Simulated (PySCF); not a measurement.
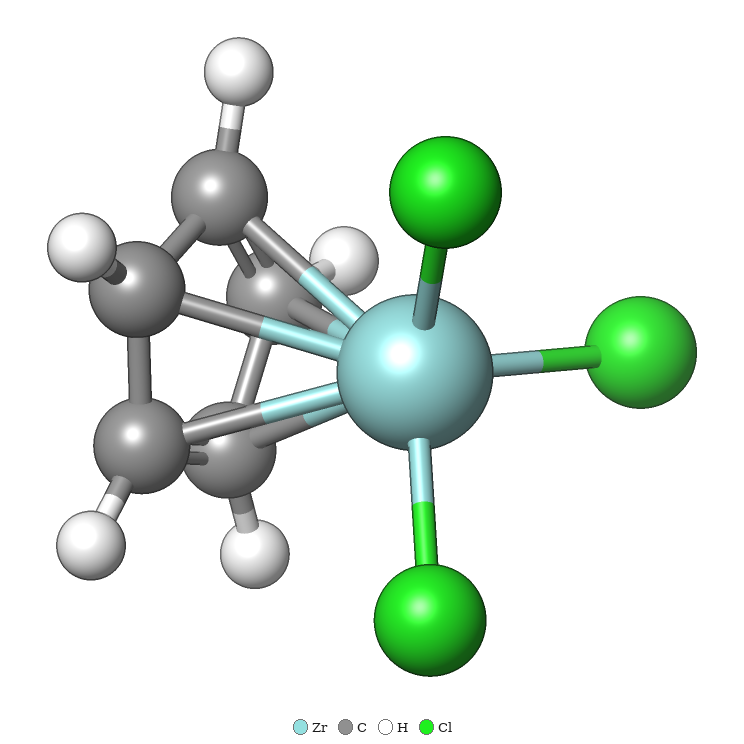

The picture comes from a calculation with PySCF.

Double and triple bonds are drawn as two and three sticks.

The species is neutral and a spin singlet.

Which formula does it have?

Answer. C5H5Cl3Zr, 14 atoms: 5 carbon, 5 hydrogen, 3 chlorine and 1 zirconium.

How many bonds of each kind are drawn?

Answer. 5 C–Zr, 5 C–C, 5 C–H, 3 Cl–Zr.

Give a SMILES string for it.

Answer. [Cl][Zr+]1234([Cl])([Cl])<-[cH]5[cH]->1[cH]->2[cH-]->3[cH]->45

The PBE0-D3(BJ)/def2-SVP geometry optimisation behind this (14 atoms in its input) took 3.6 min on one thread of Arm Neoverse V2, with a peak memory of 0.81 GiB. The host was shared with other jobs.
